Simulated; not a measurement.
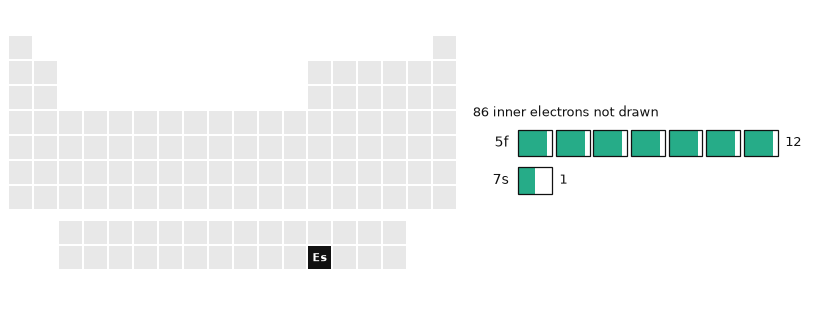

**Figure 1.** Left, the place of einsteinium in the periodic table; right, the outer shells as the input fills them: a box for each of the 2l + 1 orbitals, shaded by the share of the shell that is filled, with the electron count at the right.

**Atomic calculation for Es**

System: Es, configuration [Rn] 5f12 7s1.
Method: Dirac Kohn-Sham, PBEsol, spin-unpolarised, spherical densities, finite nucleus (a radial solver).

## Input file
```
Z 99
configuration [Rn] 5f12 7s1
relativity Dirac
functional pbe_sol,pbe_sol
spin unpolarised
j_filling average
nucleus finite rms 5.8505 fm
c 137.035999084
```

Energies in input and log are in hartree, lengths in bohr (the nuclear radius in fm).

Hardware: 1 CPU thread, shared host.

## Log
```
1s1/2   1   2.0000       -5091.27116416
2s1/2   1   2.0000        -978.30309515
2p1/2   1   2.0000        -947.27456756
2p3/2   1   4.0000        -743.45671440
3s1/2   1   2.0000        -252.46313984
3p1/2   1   2.0000        -237.94547339
3p3/2   1   4.0000        -190.08974087
3d3/2   1   4.0000        -167.12288811
3d5/2   1   6.0000        -157.85211339
4s1/2   1   2.0000         -66.81855295
4p1/2   1   2.0000         -60.06013986
4p3/2   1   4.0000         -47.12597139
4d3/2   1   4.0000         -36.41126798
4d5/2   1   6.0000         -34.10146737
4f5/2   1   6.0000         -19.97749550
4f7/2   1   8.0000         -19.34006066
5s1/2   1   2.0000         -15.14883601
5p1/2   1   2.0000         -12.36738886
5p3/2   1   4.0000          -9.04296140
5d3/2   1   4.0000          -4.96443246
5d5/2   1   6.0000          -4.47236675
5f5/2   1   5.1429          -0.08482833
5f7/2   1   6.8571          -0.02282115
6s1/2   1   2.0000          -2.01139074
6p1/2   1   2.0000          -1.20042583
6p3/2   1   4.0000          -0.71406455
7s1/2   1   1.0000          -0.13612015
Etot -33961.57228689841
Ekin 43397.62846778052
Encl -89382.01754164198
Eh 12565.172236565832
Exc -542.355449602788
err 0.1099406598570168
it 170
```

## What the run reported

- outcome: not converged
- total energy: −33961.5723 hartree
- kinetic energy: 43397.6285 hartree
- electron–nucleus energy: −89382.0175 hartree
- Hartree energy: 12565.1722 hartree
- exchange–correlation energy: −542.355450 hartree
- SCF iterations: 170
- wall time: 2 s

## Diagnosis

The run did not meet its convergence test in 170 iterations, so its last values are not results.
